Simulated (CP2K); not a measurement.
**C2H5FOSSi (SMILES OC1S[SiH2]C1F): AM1**

Aim: the vertical electron affinity of C2H5FOSSi at AM1, from 2 runs. 

Program for the calculation: CP2K 2026.2.

2 further runs of the same task are left out: 2 set aside as unsound or not needed.

## (1) The structure to begin with

The species is C2H5FOSSi (11 atoms), meant as a singlet with charge 0. SMILES: `OC1S[SiH2]C1F`. Geometry: a rough force-field guess. This is one conformer, not always the lowest.

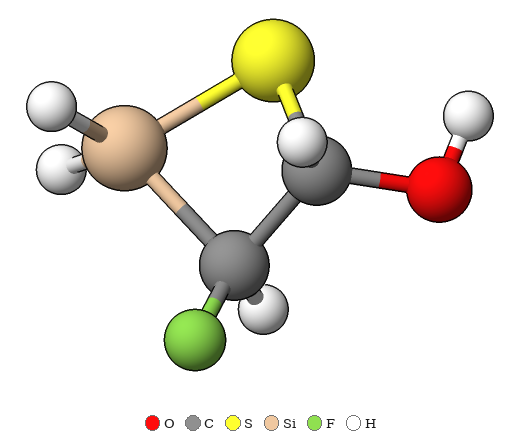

Viewed from a chosen angle; oxygen red, carbon grey, sulfur yellow, silicon light orange, fluorine green, hydrogen white.

## (2) Energy and forces at AM1

gas.inp reads:

```
&global
    project gas
    run_type ENERGY_FORCE
    print_level MEDIUM
&end global

&force_eval
    method QS
    &dft
        # Quickstep
        &qs
            method AM1
            eps_default 1.0E-10
            &se
                &coulomb
                    cutoff [angstrom] 50
                    rc_range [angstrom] 0
                &end coulomb
                &exchange
                    cutoff [angstrom] 50
                    rc_range [angstrom] 0
                &end exchange
            &end se
        &end qs
        &poisson
            periodic NONE
            poisson_solver ANALYTIC
        &end poisson
        &scf
            scf_guess ATOMIC
            eps_scf 1.0E-06
            max_scf 100
            added_mos 2
            &diagonalization
                algorithm STANDARD
            &end diagonalization
            &mixing
                method DIRECT_P_MIXING
                alpha 0.4
            &end mixing
        &end scf
        &print
            &moments
                periodic F
                reference COM
                max_moment 1
            &end moments
            &mo ON
                energies T
                occupation_numbers T
                ndigits 6
                &each
                    qs_scf 0
                &end each
                add_last NUMERIC
            &end mo
            &hirshfeld OFF
            &end hirshfeld
        &end print
    &end dft
    # structure
    &subsys
        &cell
            abc 13.7 14.7 13.6
            periodic NONE
        &end cell
        &coord
            UNIT bohr
            O      1.2047004    -3.5317092    -2.1293434
            C      0.5616266    -1.7137926    -0.1400287
            S      3.0186485     0.7330248    -0.0905179
            Si     0.0234326     2.7323550     1.2697070
            C     -1.7109580     0.1181079    -0.6511996
            F     -3.9688028    -0.5688076     0.3592369
            H      2.9921923    -3.6243057    -2.0567779
            H      0.5026671    -2.7217725     1.6376367
            H     -0.2981988     2.4912260     4.1447363
            H     -0.2683411     5.3103194     0.2666404
            H     -1.9337567     0.6678292    -2.5709724
        &end coord
        &topology
            &center_coordinates
            &end center_coordinates
        &end topology
    &end subsys
    &print
        &forces ON
        &end forces
    &end print
&end force_eval
```

On the command line:

```console
$ OMP_NUM_THREADS=1 cp2k.psmp -i gas.inp > gas.out 2>&1
```

The log of the run, cut to the lines that bear on the results:

```text
CP2K| version string:                                       CP2K version 2026.2
[...]
 GLOBAL| Method name                                                        CP2K
[...]
 GLOBAL| Run type                                                   ENERGY_FORCE
[...]
                             - Atoms:                                         11
[...]
                             - Spherical basis functions:                     29
[...]
 Number of electrons:                                                         36
[...]
     1 P_Mix/Diag. 0.40E+00    0.0     0.83803372       -44.5350195459 -4.45E+01
[...]
    19 DIIS/Diag.  0.24E-06    0.0     0.00000048       -51.7269717175 -4.99E-12
  *** SCF run converged in    19 steps ***
  Core-core repulsion energy [eV]:                           3045.81508070384461
  Core Hamiltonian energy [eV]:                             -2286.23593217640655
  Two-electron integral energy [eV]:                        -4334.28326333900532
  Electronic energy [eV]:                                   -4453.37756384590921
  Total energy [eV]:                                        -1407.56248314206459
  Atomic reference energy [eV]:                              1404.83700679645813
  Heat of formation [kcal/mol]:                               -62.85098261224160
[...]
 SE_DIPOLE| Moment [Debye]         -0.02296647      -1.37384710      -1.25588687
 SE_DIPOLE| Derivative [a.u.]       0.00000000       0.00000000       0.00000000
 ENERGY| Total FORCE_EVAL ( QS ) energy [hartree]            -51.726971717498415
 FORCES| Atomic forces [hartree/bohr]
 FORCES|   Atom     x               y               z               |f|
 FORCES|      1 -4.01211354E-02  3.69457466E-02  3.29835007E-02   6.37385677E-02
 FORCES|      2  1.02346087E-02 -1.67799792E-02 -6.41073864E-02   6.70527546E-02
 FORCES|      3  5.52296971E-02 -2.99740601E-02 -1.24198220E-02   6.40547867E-02
 FORCES|      4 -4.11795712E-02  4.36028971E-02  3.46015373E-02   6.92404225E-02
 FORCES|      5  2.36644719E-02 -9.77006796E-03  4.83549973E-02   5.47144151E-02
 FORCES|      6 -1.17961754E-02 -1.46564326E-02  1.67004185E-03   1.88878217E-02
 FORCES|      7  1.59932359E-02 -3.43602476E-03 -2.14512773E-03   1.64982252E-02
 FORCES|      8 -5.92108332E-03 -9.85081841E-03  1.78964347E-02   2.12692319E-02
 FORCES|      9 -1.85711694E-03  4.17306703E-03 -2.30190036E-02   2.34678056E-02
 FORCES|     10 -2.50146563E-03 -2.29381565E-03  4.84946362E-03   5.91913997E-03
 FORCES|     11 -1.74546581E-03  2.03948781E-03 -3.86646357E-02   3.87577117E-02
 FORCES| Sum     6.42715048E-16  1.44328993E-15  1.23512311E-15
 FORCES| Total atomic force                                       2.00541706E-15
[...]
```

It took 0.42 s on 1 thread of Arm Neoverse N1, shared host; peak memory 0.14 GiB.

## (3) The doublet anion, same level

qs.inp reads:

```
&GLOBAL
 PROJECT qs
 RUN_TYPE ENERGY_FORCE
 PRINT_LEVEL MEDIUM
&END

&FORCE_EVAL
 METHOD Quickstep
 &DFT
  CHARGE -1
  MULTIPLICITY 2
  UNRESTRICTED_KOHN_SHAM T
  # Quickstep
  &QS
   METHOD AM1
   EPS_DEFAULT 1.0E-10
   &SE
    &COULOMB
     CUTOFF [angstrom] 50
     RC_RANGE [angstrom] 0
    &END
    &EXCHANGE
     CUTOFF [angstrom] 50
     RC_RANGE [angstrom] 0
    &END
   &END
  &END
  # cluster boundary conditions
  &POISSON
   PERIODIC NONE
   POISSON_SOLVER ANALYTIC
  &END
  # self-consistent field
  &SCF
   SCF_GUESS ATOMIC
   EPS_SCF 1.0E-06
   MAX_SCF 150
   &DIAGONALIZATION
    ALGORITHM STANDARD
   &END
   &MIXING
    METHOD DIRECT_P_MIXING
    ALPHA 0.4
   &END
  &END
  &PRINT
   &MOMENTS
    PERIODIC F
    REFERENCE COM
    MAX_MOMENT 1
   &END
   &MO ON
    ENERGIES T
    OCCUPATION_NUMBERS T
    NDIGITS 6
    &EACH
     QS_SCF 0
    &END
    ADD_LAST NUMERIC
   &END
   &HIRSHFELD OFF
   &END
  &END
 &END
 # structure
 &SUBSYS
  &CELL
   ABC [angstrom] 13.7 14.7 13.6
   PERIODIC NONE
  &END
  &COORD
   UNIT bohr
   O      1.2047004    -3.5317092    -2.1293434
   C      0.5616266    -1.7137926    -0.1400287
   S      3.0186485     0.7330248    -0.0905179
   Si     0.0234326     2.7323550     1.2697070
   C     -1.7109580     0.1181079    -0.6511996
   F     -3.9688028    -0.5688076     0.3592369
   H      2.9921923    -3.6243057    -2.0567779
   H      0.5026671    -2.7217725     1.6376367
   H     -0.2981988     2.4912260     4.1447363
   H     -0.2683411     5.3103194     0.2666404
   H     -1.9337567     0.6678292    -2.5709724
  &END
  &TOPOLOGY
   &CENTER_COORDINATES
   &END
  &END
 &END
 # extra output
 &PRINT
  &FORCES ON
  &END
 &END
&END
```

On the command line:

```console
$ OMP_NUM_THREADS=1 cp2k.psmp -i qs.inp -o qs.out
```

The log of the run, cut to the lines that bear on the results:

```text
CP2K| version string:                                       CP2K version 2026.2
[...]
 GLOBAL| Method name                                                        CP2K
[...]
 GLOBAL| Run type                                                   ENERGY_FORCE
[...]
                             - Atoms:                                         11
[...]
                             - Spherical basis functions:                     29
[...]
 Number of electrons:                                                         19
[...]
     1 P_Mix/Diag. 0.40E+00    0.0     0.42411149       -44.8286829948 -4.48E+01
[...]
    22 DIIS/Diag.  0.24E-06    0.0     0.00000088       -51.8059403969 -1.32E-11
  *** SCF run converged in    22 steps ***
  Core-core repulsion energy [eV]:                           3045.81508070384461
  Core Hamiltonian energy [eV]:                             -2320.69806830538619
  Two-electron integral energy [eV]:                        -4269.65668517548966
  Electronic energy [eV]:                                   -4455.52641089313147
  Total energy [eV]:                                        -1409.71133018928663
  Atomic reference energy [eV]:                              1404.83700679645813
  Heat of formation [kcal/mol]:                              -112.40457665426024
[...]
 SE_DIPOLE| Moment [Debye]          1.97761808       1.91704511       0.33785138
 SE_DIPOLE| Derivative [a.u.]       0.00000000       0.00000000       0.00000000
 ENERGY| Total FORCE_EVAL ( QS ) energy [hartree]            -51.805940396877602
[...]
```

It took 0.46 s on 1 thread of Arm Neoverse N1, shared host; peak memory 0.14 GiB.

## (4) Outcome

Level: AM1.

```
                                                    quantity            value
                             singlet C2H5FOSSi: total energy     -51.72697 Eh
                            singlet C2H5FOSSi: dipole moment           1.86 D
                              singlet C2H5FOSSi: HOMO energy         -9.79 eV
                              singlet C2H5FOSSi: LUMO energy         -1.79 eV
                            singlet C2H5FOSSi: HOMO–LUMO gap          8.00 eV
singlet C2H5FOSSi: heat of formation at this unrelaxed shape   -62.9 kcal/mol
                 singlet C2H5FOSSi: largest force on an atom       3.560 eV/Å
                                 doublet anion: total energy     -51.80594 Eh
           doublet anion: HOMO energy (highest over α and β)         -2.50 eV
    doublet anion: heat of formation at this unrelaxed shape  -112.4 kcal/mol
                     doublet anion: largest force on an atom       3.052 eV/Å
           vertical electron affinity (to the doublet anion)         2.149 eV
```

**Reading.** At fixed nuclei the extra electron is bound by 2.15 eV (207 kJ/mol). The largest force (singlet C2H5FOSSi) is 3.56 eV/Å: the shape isn't a stationary point for this species at this level. A minimal valence basis can't be trusted even for the sign of an electron affinity.
